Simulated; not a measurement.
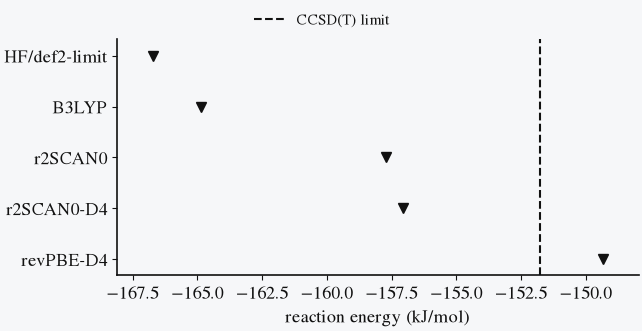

Electronic reaction energy of AlBGeH₆ ([AlH2][BH][GeH3]) + H₂O (O) → BGeH₅O (O[BH][GeH3]) + AlH₃ ([AlH3]) (SMILES in brackets) at several levels (functionals in def2-TZVPP unless a basis is named), isolated molecules at PBE0-D4 triple-zeta geometries, minima by their frequencies, no zero-point or thermal terms. The line is frozen-core CCSD(T) at the basis limit (MP2 extrapolated from triple and quadruple zeta, plus CCSD(T) less MP2 in a smaller set). No dispersion term is added to B3LYP and r2SCAN0. The limit lies 4.8 kJ/mol from CCSD(T)/def2-TZVPP, so the line itself is uncertain by a part of that.

What do zero-point energy and temperature add?

Answer. Zero-point change 0.1 kJ/mol; at 298.15 K and 1 bar the CCSD(T) limit plus thermal terms gives an enthalpy of reaction of −155.5 and a free energy of −148.8 kJ/mol (harmonic PBE0-D4 modes, ideal gas).

Which level comes closest to the line (CCSD(T) limit), and which misses most?

Answer. Closest revPBE-D4 (−149.3 kJ/mol), against −151.8 kJ/mol; farthest HF/def2-limit (−166.7 kJ/mol).

Note: no scalar relativity up to krypton; outer-core shells are correlated without core-valence functions, which makes the correlated values less sure.
